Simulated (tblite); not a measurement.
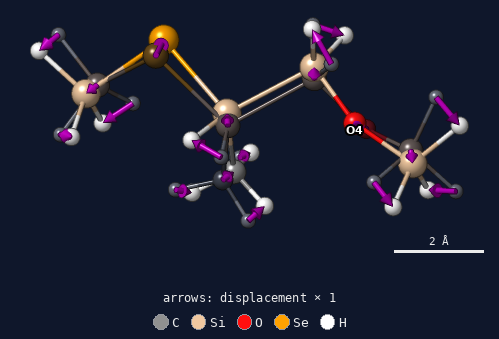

A relaxation of CH12OSeSi4. The starting structure is drawn faded, the final one solid; purple arrows show the displacements, at their true length. The two geometries are superimposed by the best rigid fit.

A ball-and-stick model, seen at a tilt.

Computed with tblite 0.8.0, GFN2-xTB geometry optimisation, gas phase. 

**What happened in the run?**

The atom that moves furthest after the best rigid fit is the O atom (1.25 Å). By element the largest moves are O 1.25 Å, Se 0.96 Å, H 0.91 Å, C 0.40 Å, Si 0.39 Å. Among the contacts that change: Si–Si 2.835 → 3.196 Å, O–Si 1.732 → 1.623 Å, Si–Si 2.233 → 2.312 Å, C–Si 1.854 → 1.911 Å. Among the angles between lasting bonds that change: Si–O–Si 110.6° → 160.5°, Si–Si–H 107.6° → 117.8°, Se–Si–H 110.3° → 102.5°. Among other motions, groups turn about O–Si by about 95°, O–Si by about 90°, Se–Si by about 45°. After 212 geometry steps the energy has fallen by 94.7 kJ/mol. The run took 2.1 s on 1 thread of Arm Neoverse V2 (shared host).
